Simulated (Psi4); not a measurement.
**HF/6-311+G(d,p) run of SiH2F2 (SMILES F[SiH2]F)**

What is the vertical electron affinity of SiH2F2 at HF/6-311+G**? 

Program for the calculation: Psi4 1.11.

## Step 1: The structure to begin with

SiH2F2 has 5 atoms, charge 0, and is taken as a singlet. As SMILES, `F[SiH2]F`. Geometry: relaxed at PBE0-D4/def2-TZVP.

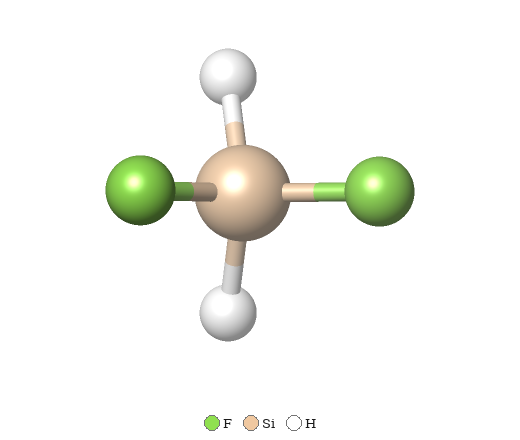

Viewed from a chosen angle; fluorine green, silicon light orange, hydrogen white.

## Step 2: The energy at HF/6-311+G(d,p)

Input file calc.inp:

```
memory 1600 MB

molecule {
  0 1
  F     -1.079010     0.538200     0.980720
  Si    -0.005220    -0.000540    -0.054090
  F      1.247630    -0.520590     0.766910
  H     -0.590470    -1.138740    -0.786300
  H      0.427070     1.121680    -0.907250
  symmetry c1
}

set {
  puream   true
  scf_type pk
}

result, w = energy("scf/6-311+G**", return_wfn=True)
```

Started as:

```bash
$ psi4 calc.inp calc.out -n 1
```

calc.out:

```text
Psi4 1.11 release

   => Loading Basis Set <=

    Name: 6-311+G**
    Role: ORBITAL
    Keyword: BASIS

         ---------------------------------------------------------
                                   SCF
                              RHF Reference
                        1 Threads,   1525 MiB Core
         ---------------------------------------------------------

  ==> Geometry <==

    Molecular point group: c1
    Full point group: C1

    Geometry (in Angstrom), charge = 0, multiplicity = 1:

       Center              X                  Y                   Z               Mass
    ------------   -----------------  -----------------  -----------------  -----------------
         F           -1.121557710394     0.533754293460     0.539737834991    18.998403162730
         SI          -0.047767710394    -0.004985706540    -0.495072165009    27.976926534650
         F            1.205082289606    -0.525035706540     0.325927834991    18.998403162730
         H           -0.633017710394    -1.143185706540    -1.227282165009     1.007825032230
         H            0.384522289606     1.117234293460    -1.348232165009     1.007825032230

  Running in c1 symmetry.

  Rotational constants: A =      0.81893  B =      0.25694  C =      0.21076 [cm^-1]
  Rotational constants: A =  24550.89169  B =   7702.93289  C =   6318.35206 [MHz]
  Nuclear repulsion =  118.741930693433218

  Charge       = 0
  Multiplicity = 1
  Electrons    = 34
  Nalpha       = 17
  Nbeta        = 17

  ==> Algorithm <==

  SCF Algorithm Type is PK.
  DIIS enabled.
  MOM disabled.
  Fractional occupation disabled.
  Guess Type is SAD.
  Energy threshold   = 1.00e-06
  Density threshold  = 1.00e-06
  Integral threshold = 1.00e-12

  ==> Primary Basis <==

  Basis Set: 6-311+G**
    Blend: 6-311+G**
    Number of shells: 42
    Number of basis functions: 86
    Number of Cartesian functions: 89
    Spherical Harmonics?: true
    Max angular momentum: 2

  ==> Integral Setup <==

  Using in-core PK algorithm.
   Calculation information:
      Number of atoms:                   5
      Number of AO shells:              42
      Number of primitives:             75
      Number of atomic orbitals:        89
      Number of basis functions:        86

      Integral cutoff                 1.00e-12
      Number of threads:                 1

  Performing in-core PK
  Using 13998822 doubles for integral storage.
  We computed 373523 shell quartets total.
  Whereas there are 408156 unique shell quartets.

  ==> DiskJK: Disk-Based J/K Matrices <==

    J tasked:                  Yes
    K tasked:                  Yes
    wK tasked:                  No
    Memory [MiB]:             1144
    Schwarz Cutoff:          1E-12

  Minimum eigenvalue in the overlap matrix is 1.8181095877E-03.
  Reciprocal condition number of the overlap matrix is 2.9108651417E-04.
    Using symmetric orthogonalization.

  ==> Pre-Iterations <==

  SCF Guess: Superposition of Atomic Densities via on-the-fly atomic UHF (no occupation information).

   -------------------------
    Irrep   Nso     Nmo
   -------------------------
     A         86      86
   -------------------------
    Total      86      86
   -------------------------

  ==> Iterations <==

                        Total Energy        Delta E     RMS |[F,P]|

   @RHF iter SAD:  -488.34477820519635   -4.88345e+02   0.00000e+00
   @RHF iter   1:  -489.09514567323572   -7.50367e-01   5.14442e-03 ADIIS/DIIS
   @RHF iter   2:  -489.13943193874985   -4.42863e-02   3.32231e-03 ADIIS/DIIS
   @RHF iter   3:  -489.16074265474532   -2.13107e-02   2.79332e-04 ADIIS/DIIS
   @RHF iter   4:  -489.16109692542273   -3.54271e-04   5.32714e-05 DIIS
   @RHF iter   5:  -489.16111517876425   -1.82533e-05   8.95079e-06 DIIS
   @RHF iter   6:  -489.16111570934953   -5.30585e-07   2.01724e-06 DIIS
   @RHF iter   7:  -489.16111573892857   -2.95790e-08   4.99699e-07 DIIS
  Energy and wave function converged.

  ==> Post-Iterations <==

    Orbital Energies [Eh]
    ---------------------

    Doubly Occupied:

       1A    -68.873854     2A    -26.306974     3A    -26.306965
       4A     -6.213404     5A     -4.322708     6A     -4.321177
       7A     -4.319467     8A     -1.621576     9A     -1.602961
      10A     -0.812617    11A     -0.728102    12A     -0.710084
      13A     -0.706016    14A     -0.672620    15A     -0.654803
      16A     -0.601095    17A     -0.505402

    Virtual:

      18A      0.062158    19A      0.063357    20A      0.076092
      21A      0.076425    22A      0.153436    23A      0.157616
      24A      0.218393    25A      0.218466    26A      0.325841
      27A      0.328449    28A      0.329670    29A      0.340856
      30A      0.369862    31A      0.387858    32A      0.416664
      33A      0.430787    34A      0.448193    35A      0.473083
      36A      0.534473    37A      0.547255    38A      0.568805
      39A      0.675818    40A      0.788212    41A      0.829416
      42A      1.035170    43A      1.143873    44A      1.226754
      45A      1.390329    46A      1.403417    47A      1.426341
      48A      1.488939    49A      1.571947    50A      1.576881
      51A      1.607816    52A      1.629053    53A      1.654168
      54A      1.710558    55A      1.784805    56A      1.795928
      57A      1.865655    58A      2.231983    59A      2.260696
      60A      2.262965    61A      2.383405    62A      2.920447
      63A      2.923365    64A      4.193256    65A      4.197680
      66A      4.200692    67A      4.209262    68A      4.209290
      69A      4.271710    70A      4.273580    71A      4.348642
      72A      4.539089    73A      4.703448    74A      6.171530
      75A      6.895373    76A      6.896649    77A      6.949892
      78A      6.962400    79A      6.989274    80A      7.007821
      81A     12.243901    82A     12.286252    83A     12.310193
      84A     68.750319    85A     68.757562    86A    143.911671

    Final Occupation by Irrep:
              A
    DOCC [    17 ]
    NA   [    17 ]
    NB   [    17 ]

  @RHF Final Energy:  -489.16111573892857

   => Energetics <=

    Nuclear Repulsion Energy =            118.7419306934332184
    One-Electron Energy =                -917.2463844380920364
    Two-Electron Energy =                 309.3433380057302315
    Total Energy =                       -489.1611157389285722

Computation Completed

Properties will be evaluated at   0.000000,   0.000000,   0.000000 [a0]

Properties computed using the SCF density matrix

 Multipole Moments:

 ------------------------------------------------------------------------------------
     Multipole            Electronic (a.u.)      Nuclear  (a.u.)        Total (a.u.)
 ------------------------------------------------------------------------------------

 L = 1.  Multiply by 2.5417464519 to convert [e a0] to [Debye]
 Dipole X            :          0.2365260           -0.3127915           -0.0762655
 Dipole Y            :          0.0247151           -0.0326621           -0.0079470
 Dipole Z            :          2.4515709           -3.2418887           -0.7903178
 Magnitude           :                                                    0.7940289

 ------------------------------------------------------------------------------------

	total time  =          0 seconds =       0.00 minutes

    Psi4 run time: 0:00:00.75
```

It took 1.3 s on 1 thread of AMD EPYC 9R45 (Zen 5), shared host; peak memory 0.29 GiB.

## Step 3: The doublet anion, same level

Input file f2h2si.inp:

```
memory 1.6 GB

molecule system {
  -1 2
  F     -1.079010     0.538200     0.980720
  Si    -0.005220    -0.000540    -0.054090
  F      1.247630    -0.520590     0.766910
  H     -0.590470    -1.138740    -0.786300
  H      0.427070     1.121680    -0.907250
  symmetry c1
}

set {
  basis 6-311+G**
  reference uhf
  puream true
  scf_type pk
  maxiter 100
}

result, w = energy('hf', return_wfn=True)
```

Started as:

```bash
$ psi4 -i f2h2si.inp -o f2h2si.out -n 1
```

f2h2si.out:

```text
[...]
  Running in c1 symmetry.
[...]
  Nuclear repulsion =  118.741930693433218
[...]
  Multiplicity = 2
[...]
  Nalpha       = 18
  Nbeta        = 17
[...]
    Number of basis functions: 86
[...]
   @UHF iter   1:  -488.98700413396648   -6.42226e-01   5.55884e-03 ADIIS/DIIS
[...]
   @UHF iter  10:  -489.09870683287346   -9.01422e-08   6.88368e-07 DIIS
[...]
   @S^2 Observed:                7.506560765E-01
[...]
    Orbital Energies [Eh]
    ---------------------
    Alpha Occupied:
       1A    -68.711291     2A    -26.148362     3A    -26.148352
       4A     -6.050418     5A     -4.160024     6A     -4.158346
       7A     -4.156590     8A     -1.464936     9A     -1.446347
      10A     -0.654399    11A     -0.571392    12A     -0.554043
      13A     -0.548213    14A     -0.515050    15A     -0.499163
      16A     -0.441790    17A     -0.342989    18A      0.061335
    Alpha Virtual:
      19A      0.175732    20A      0.187012    21A      0.189910
      22A      0.286072    23A      0.297199    24A      0.361266
      25A      0.361682    26A      0.457827    27A      0.459887
[...]
  @UHF Final Energy:  -489.09870683287346
   => Energetics <=
    Nuclear Repulsion Energy =            118.7419306934332184
    One-Electron Energy =                -922.6210752602336242
    Two-Electron Energy =                 314.7804377339269308
    Total Energy =                       -489.0987068328734608
  UHF NO Occupations:
  HONO-2 :   16  A 1.9999635
  HONO-1 :   17  A 1.9997510
  HONO-0 :   18  A 1.0000000
  LUNO+0 :   19  A 0.0002490
  LUNO+1 :   20  A 0.0000365
[...]
 Multipole Moments:
 ------------------------------------------------------------------------------------
     Multipole            Electronic (a.u.)      Nuclear  (a.u.)        Total (a.u.)
 ------------------------------------------------------------------------------------
 L = 1.  Multiply by 2.5417464519 to convert [e a0] to [Debye]
 Dipole X            :          0.3957846           -0.3127915            0.0829931
 Dipole Y            :          0.0411956           -0.0326621            0.0085336
 Dipole Z            :          4.0994938           -3.2418887            0.8576051
 Magnitude           :                                                    0.8616538
[...]
```

Run time: 1.4 s. Hardware: 1 thread of AMD EPYC 9R45 (Zen 5), shared host; peak memory 0.29 GiB.

## Step 4: Summary of results

Level: HF/6-311+G**.

| quantity | value |
| --- | --- |
| singlet SiH2F2: total energy | -489.16112 Eh |
| singlet SiH2F2: dipole moment | 2.02 D |
| singlet SiH2F2: HOMO energy | -13.75 eV |
| singlet SiH2F2: LUMO energy | 1.69 eV |
| singlet SiH2F2: HOMO–LUMO gap | 15.44 eV |
| doublet anion: total energy | -489.09871 Eh |
| doublet anion: HOMO energy (highest over α and β) | 1.67 eV |
| doublet anion: LUMO energy (lowest over α and β) | 4.78 eV |
| doublet anion: ⟨S²⟩ | 0.751 |
| vertical electron affinity (to the doublet anion) | -1.698 eV |

In words: The anion lies 1.70 eV (164 kJ/mol) above the neutral: the electron isn't bound at this level, and such a value depends on the basis. Hartree–Fock misses the correlation that binds many anions. The HOMO (doublet anion) lies at positive energy, 1.67 eV: the electron is unbound at this level or held by a compact basis; values depend on the basis.
